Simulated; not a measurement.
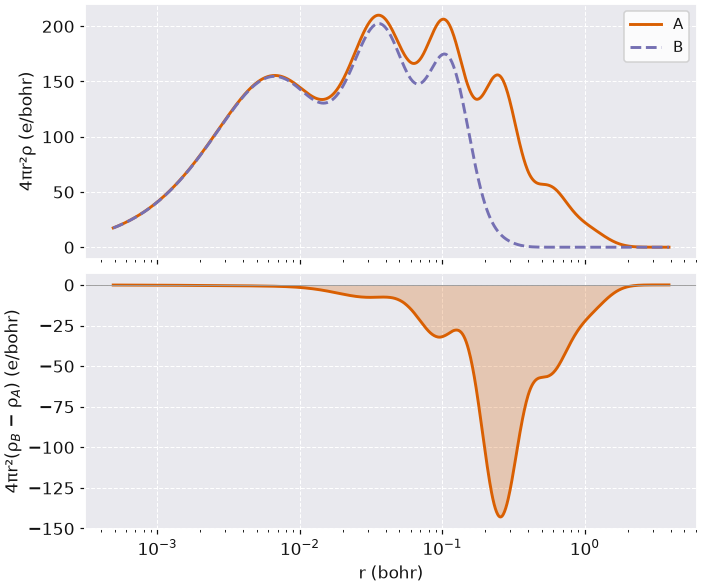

Two charge states of lawrencium were computed: Lr¹⁰⁺ in [Rn] 5f7 (high spin); Lr⁷⁴⁺ in [Ar] 3d10 4s1 (high spin). Level of theory: scalar-relativistic Kohn-Sham, BLYP, spin-polarised, spherical densities, finite nucleus. Computed with the in-house radial solver.

The plot shows both radial densities and the radial density of run B less that of run A; on the logarithmic r axis, areas aren't charges.

Question: Assign A and B and describe the change of the density.

Answer: A is Lr¹⁰⁺ in [Rn] 5f7 (high spin); B is Lr⁷⁴⁺ in [Ar] 3d10 4s1 (high spin). B holds hardly more charge than A anywhere and 64 electrons fewer where it is negative (most at r = 0.25 bohr), a net change of −64. The energy of B less that of A is 145.1 keV.

Of two timed runs behind this, the shorter took 0.14 s of wall time and the longer 0.32 s, on one thread (processor not recorded).
